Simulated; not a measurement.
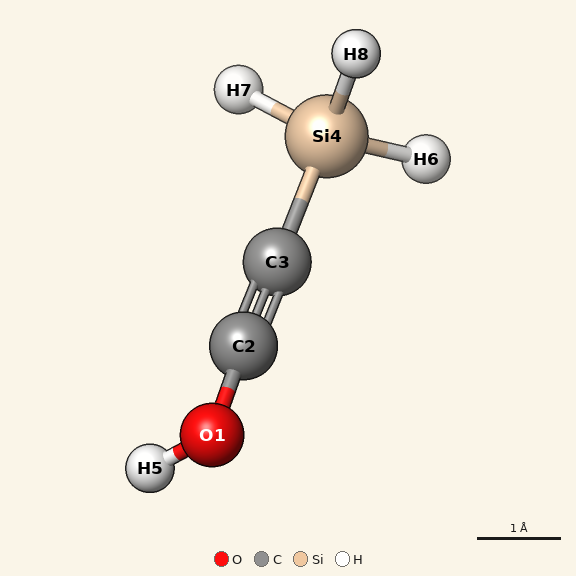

The atoms are numbered. The geometry was computed by an optimisation with PBE0-D4/def2-TZVP. No frequency run is at hand to confirm it as a minimum.

Question: Describe the coordination of atom 4.

Answer: Si4 has 4 neighbours (C3 at 1.81, H6 at 1.49, H7 at 1.49, H8 at 1.48 Å); the arrangement is tetrahedral.

Question: How are the neighbours of atom 2 arranged?

Answer: C2 has 2 neighbours (O1 at 1.30, C3 at 1.21 Å); the arrangement is linear.

Question: Describe the coordination of atom 1.

Answer: O1 has 2 neighbours (C2 at 1.30, H5 at 0.97 Å); the arrangement is bent.

Question: What is the geometry at C3?

Answer: C3 has 2 neighbours (C2 at 1.21, Si4 at 1.81 Å); the arrangement is linear.

Run time: the PBE0-D4/def2-TZVP relaxation behind this (8 atoms in its input) took 36 s of wall time on 2 threads of Arm Neoverse N1. The host was shared with other jobs. The program was a development build.
